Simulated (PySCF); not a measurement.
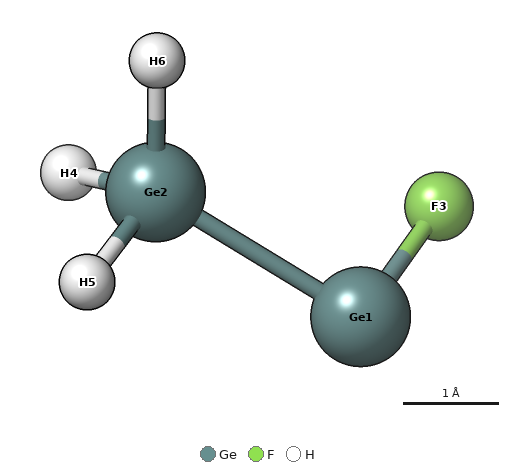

*The starting structure (ball-and-stick view, seen at a tilt; atoms are numbered from 1 in the order of the input). Sticks mark near contacts.*

# Geometry relaxation of Ge₂H₃F

Ge₂H₃F, multiplicity 3, SMILES [F][Ge][GeH3], computed with PBE0-D3(BJ)/def2-SVP geometry optimisation, gas phase (PySCF 2.14.0).

## Input file
```
{"job": {"xc": "PBE0", "basis": "def2-SVP", "d3": "d3bj", "grid": 2, "kind": "geom", "shake": 0.01}, "charge": 0, "multiplicity": 3}
Ge     1.582672    -1.156409    -0.197982
Ge    -0.631779     0.078655    -0.015771
F      2.674926     0.270176     0.211738
H     -0.936563     1.221139    -0.993679
H     -1.565012    -1.075439    -0.369523
H     -1.103204     0.629873     1.342126
```

The first line tells a small driver script what to run in PySCF; the rest is the geometry in Å.

Launched with:
```bash
OMP_NUM_THREADS=1 python <driver script> task.json out
```

## Output
```
step   0  E = -4254.38204996  max force = 0.034405
step   1  E = -4254.39068424  max force = 0.007376
step   2  E = -4254.39181390  max force = 0.002745
step   3  E = -4254.39203338  max force = 0.000783
step   4  E = -4254.39204621  max force = 0.000144
optimisation converged
```

## Trajectory as extended XYZ (Å, eV, eV/Å), 5 frames, from step=0 to step=4
```
6
Properties=species:S:1:pos:R:3:forces:R:3 step=0 energy=-115767.63224
Ge    1.5827   -1.1564   -0.1980    0.6554   1.7692   0.4812
Ge   -0.6318    0.0787   -0.0158   -0.6232  -0.0866  -0.0049
F     2.6749    0.2702    0.2117   -0.7470  -1.3113  -0.3669
H    -0.9366    1.2211   -0.9937    0.4259   0.0661  -0.2811
H    -1.5650   -1.0754   -0.3695   -0.1331  -0.3215  -0.0941
H    -1.1032    0.6299    1.3421    0.4220  -0.1159   0.2658
6
Properties=species:S:1:pos:R:3:forces:R:3 step=1 energy=-115767.86719
Ge    1.5403   -1.0357   -0.1683   -0.1525   0.3793   0.0860
Ge   -0.7040    0.0891   -0.0185   -0.2161  -0.1441  -0.0387
F     2.7833    0.1630    0.1912    0.0232  -0.1101  -0.0178
H    -0.9109    1.2299   -1.0326    0.1904  -0.0144  -0.0667
H    -1.6146   -1.0945   -0.3770   -0.0398  -0.0570  -0.0219
H    -1.0731    0.6162    1.3822    0.1948  -0.0536   0.0592
6
Properties=species:S:1:pos:R:3:forces:R:3 step=2 energy=-115767.89793
Ge    1.5137   -1.0030   -0.1614   -0.0374   0.1404   0.0327
Ge   -0.7238    0.0711   -0.0259   -0.1411  -0.0883  -0.0344
F     2.7633    0.1837    0.2017    0.0375  -0.0350   0.0001
H    -0.8605    1.2201   -1.0432    0.0645  -0.0350  -0.0254
H    -1.6510   -1.1061   -0.3839    0.0082   0.0614   0.0130
H    -1.0206    0.6022    1.3896    0.0683  -0.0435   0.0140
6
Properties=species:S:1:pos:R:3:forces:R:3 step=3 energy=-115767.90390
Ge    1.5041   -0.9778   -0.1557    0.0403   0.0016   0.0016
Ge   -0.7402    0.0577   -0.0327    0.0046   0.0200   0.0035
F     2.7618    0.1981    0.2142    0.0014  -0.0079   0.0035
H    -0.8326    1.2061   -1.0534   -0.0138  -0.0080  -0.0133
H    -1.6823   -1.1016   -0.3870   -0.0199   0.0071  -0.0008
H    -0.9898    0.5856    1.3914   -0.0126  -0.0128   0.0055
6
Properties=species:S:1:pos:R:3:forces:R:3 step=4 energy=-115767.90425
Ge    1.5096   -0.9758   -0.1550    0.0071   0.0060   0.0006
Ge   -0.7403    0.0581   -0.0336    0.0073   0.0056   0.0007
F     2.7677    0.1980    0.2187    0.0026  -0.0019   0.0045
H    -0.8373    1.2045   -1.0564   -0.0062  -0.0059  -0.0056
H    -1.6848   -1.1000   -0.3877   -0.0057   0.0035  -0.0007
H    -0.9937    0.5832    1.3910   -0.0050  -0.0074   0.0006
```

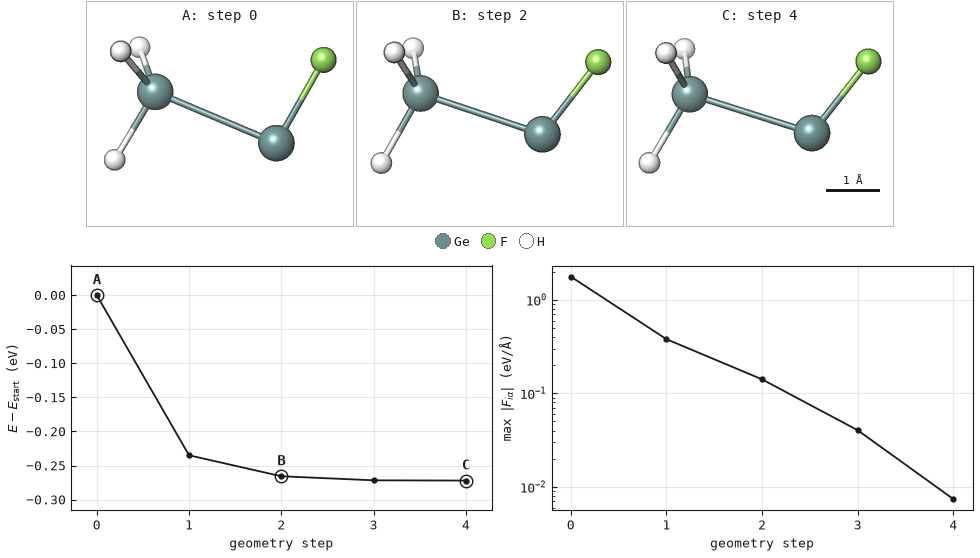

*Frames of the relaxation (ball-and-stick view, seen on its broad side) above the curves, on which the letters mark them (steps are counted from 0).*

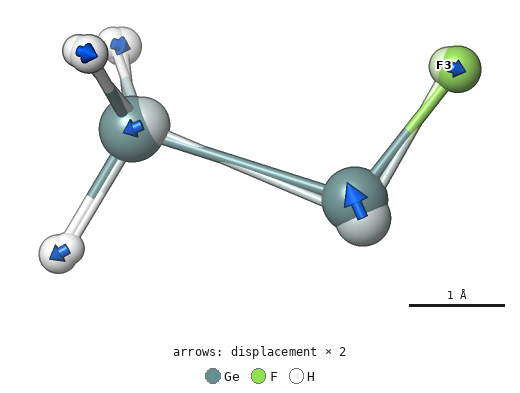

*Start (faint) and end (solid) with the displacements as blue arrows, magnified 2 times (ball-and-stick view, seen on its broad side). The two geometries are laid on each other by the best rigid fit.*

After 4 geometry steps the energy has fallen by 0.272 eV. The largest force component goes from 1.8 to 0.0074 eV/Å. Ge1 moves most after the best rigid fit: 0.21 Å. Largest moves by element: Ge 0.21 Å, H 0.13 Å, F 0.10 Å. Among the contacts that change: Ge1–F3 1.843 → 1.761 Å, Ge1–Ge2 2.542 → 2.479 Å, Ge2–H4 1.534 → 1.539 Å. Among the angles that change: Ge2–Ge1–F3 97.1° → 111.1°, Ge1–Ge2–H6 120.3° → 109.7°, Ge1–Ge2–H4 119.3° → 109.6°. (Atoms are counted from 1 in the order of the input.)

## Summary

| quantity | value |
| --- | --- |
| outcome | converged |
| total energy | −4254.392046 hartree |
| ⟨S²⟩ | 2.004 |
| dipole moment | 2.57 D |
| point group | Cs |
| hardware | 1 CPU thread, shared host |
| wall time | 67 s |
| peak memory | 0.44 GiB |

Hardware used: one thread of Arm Neoverse N1. The machine was shared with other jobs.
